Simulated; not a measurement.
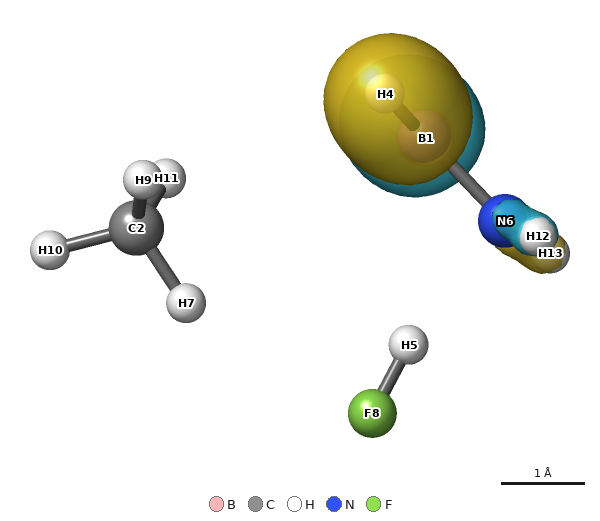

*BH$_{4}$N···CH$_{4}$···HF. The HOMO at ±0.2 Å⁻³ᐟ² (yellow and cyan are the two phases), seen across its widest extent.*

The product side of a reaction path; geometry: PBE0-D4/def2-TZVP.

Level of theory: RKS PBE0-D4/def2-TZVPP.

Input file:

```
crystal:
  periodic: [false, false, false]
  atoms:
    - {symbol: B, position_ang: [-1.020793, -1.229747, -0.089667]}
    - {symbol: C, position_ang: [1.677960, 0.715479, 1.419642]}
    - {symbol: H, position_ang: [-0.135566, -2.021199, -0.212598]}
    - {symbol: H, position_ang: [-1.420767, -0.868808, 0.975286]}
    - {symbol: H, position_ang: [-0.442026, 0.805100, -1.458358]}
    - {symbol: N, position_ang: [-1.594515, -0.681935, -1.243149]}
    - {symbol: H, position_ang: [1.418239, 1.230517, 0.494944]}
    - {symbol: F, position_ang: [0.039264, 1.571627, -1.700304]}
    - {symbol: H, position_ang: [0.876817, 0.842518, 2.147761]}
    - {symbol: H, position_ang: [2.600698, 1.133785, 1.821448]}
    - {symbol: H, position_ang: [1.821225, -0.346973, 1.221522]}
    - {symbol: H, position_ang: [-2.425797, -0.111836, -1.211581]}
    - {symbol: H, position_ang: [-1.394640, -1.038628, -2.165046]}
basis:
  gaussian: {orbitals: def2-TZVPP}
hamiltonian: {xc: pbe0, dispersion: d4}
output: {orbitals: {seedname: orbitals}}
```

Command:

```sh
dft run in.yaml --threads 4 --pin off --events-out ev --progress --plain --max-ram 9574MiB
```

Describe this orbital and give its energy.

Its weight (Hirshfeld) is mainly on B1 (about 40 %), H4 (about 25 %), H3 (about 25 %) and N6 (about 5 %). Its energy is −9.62 eV.

Time and hardware: the PBE0-D4/def2-TZVPP run behind this (13 atoms in its input) took 3.6 s (wall time) on 4 threads of Intel Xeon at 2.5 GHz. The host was shared, so the time is rough. The program was a development build.
